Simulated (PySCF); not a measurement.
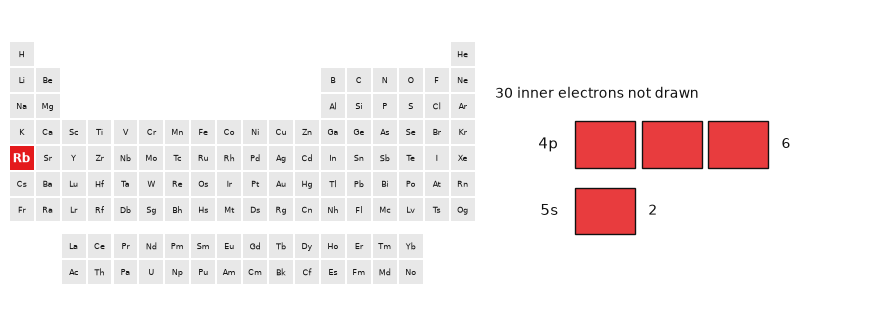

**Figure 1.** Left, the place of rubidium in the periodic table; right, the outer shells of the nominal configuration: a box for each of the 2l + 1 orbitals, shaded by the share of the shell that is filled, with the electron count at the right.

Atomic calculation for Rb⁻

Rb⁻, configuration 1s2 2s2 2p6 3s2 3p6 3d10 4s2 4p6 5s2, multiplicity 1. Computed at this level: unrestricted PBE0, aug-cc-pwCVTZ-X2C, spin-free X2C-1e, Gaussian nucleus (PySCF).

Summary:

| quantity | value |
| --- | --- |
| outcome | converged; a filled orbital lies above zero |
| total energy | −2980.7344 hartree |
| SCF iterations | 7 |
| hardware | 1 CPU thread, shared host |
| CPU time | 1.9 s (integrals apart) |

Remarks:

The highest filled orbital (5s, 0.361 eV) lies above zero. That is common for anions, where the functional's self-interaction leaves the outer electrons unbound; only the finite basis holds them, so such levels depend on it.

Input file:
```python
from pyscf import gto, scf, dft, mp, cc
import basis_set_exchange as bse
mol = gto.M(atom="Rb 0 0 0", charge=-1, spin=0, symmetry="D2h",
            basis=gto.basis.parse(bse.get_basis("aug-cc-pwCVTZ-X2C", elements=["Rb"], fmt="nwchem")),
            nucmod="G")
mf = dft.UKS(mol, xc="PBE0").sfx2c1e()
mf.irrep_nelec = {'Ag': (7, 7), 'B1g': (1, 1), 'B2g': (1, 1), 'B3g': (1, 1), 'B1u': (3, 3), 'B2u': (3, 3), 'B3u': (3, 3)}
mf.kernel()
```

The script is an equivalent of what the driver set up; the driver started from orbitals of its own, so the log can be shorter than this script's would be, and it computed the properties (radii, ⟨L²⟩, response) afterwards. It held the occupations shell by shell, which the script's counts by irreducible representation don't always enforce.

Log (extracts):
```
damping factor = 0
level_shift factor = 0
DIIS = <class 'pyscf.scf.diis.CDIIS'>
diis_start_cycle = 1
diis_space = 10
diis_damp = 0
SCF conv_tol = 1e-09
SCF conv_tol_grad = None
number electrons alpha = 19  beta = 19
XC functionals = PBE0
    C. Adamo and V. Barone.,  J. Chem. Phys. 110, 6158 (1999)
    M. Ernzerhof and G. E. Scuseria.,  J. Chem. Phys. 110, 5029 (1999)
cycle= 1 E= -2980.7340188378  delta_E= -0.00605  |g|= 0.045  |ddm|= 1.14
cycle= 2 E= -2980.73436171989  delta_E= -0.000343  |g|= 0.0148  |ddm|= 0.295
cycle= 3 E= -2980.73439727301  delta_E= -3.56e-05  |g|= 0.00057  |ddm|= 0.0885
cycle= 4 E= -2980.73439765608  delta_E= -3.83e-07  |g|= 0.00022  |ddm|= 0.0144
cycle= 5 E= -2980.73439773467  delta_E= -7.86e-08  |g|= 2.74e-05  |ddm|= 0.00556
cycle= 6 E= -2980.73439774425  delta_E= -9.59e-09  |g|= 1.96e-06  |ddm|= 0.00378
cycle= 7 E= -2980.73439774429  delta_E= -3.18e-11  |g|= 3.5e-07  |ddm|= 0.000248
converged SCF energy = -2980.73439774429  <S^2> = -2.4868996e-14  2S+1 = 1
```

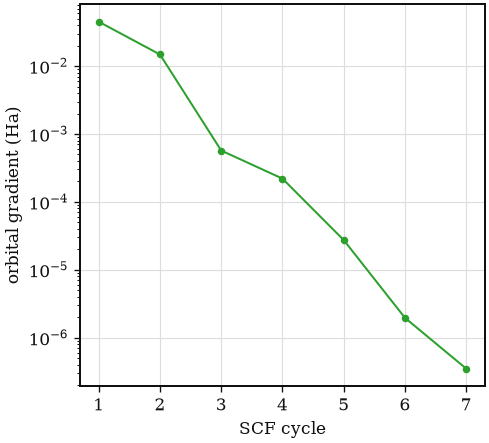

**Figure 2.** Convergence: orbital gradient against the SCF cycle. The residual falls at every step. It goes from 0.045 to 3.5×10⁻⁷ in 7 steps.

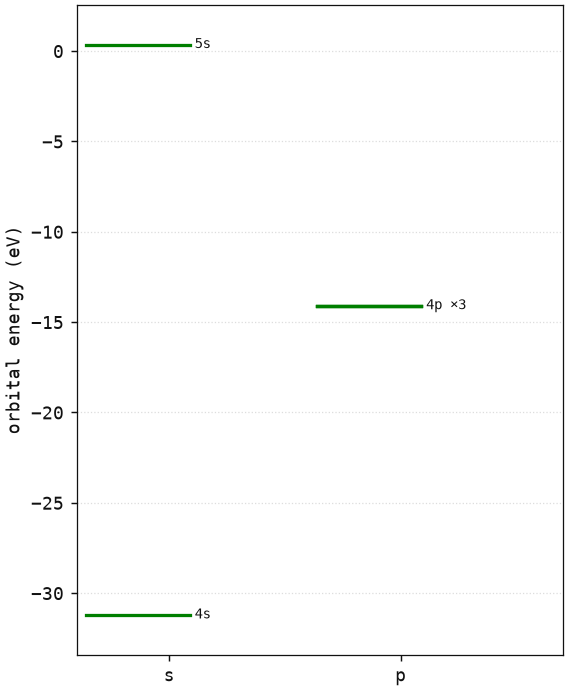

**Figure 3.** Orbital energies of the mean field, from the top down to −31.2 eV, by angular momentum; ×n counts the orbitals under one label. The highest filled orbital is 5s at 0.361 eV, the lowest empty one p at 1.32 eV. A filled level above zero isn't a property of the atom (see the remarks).
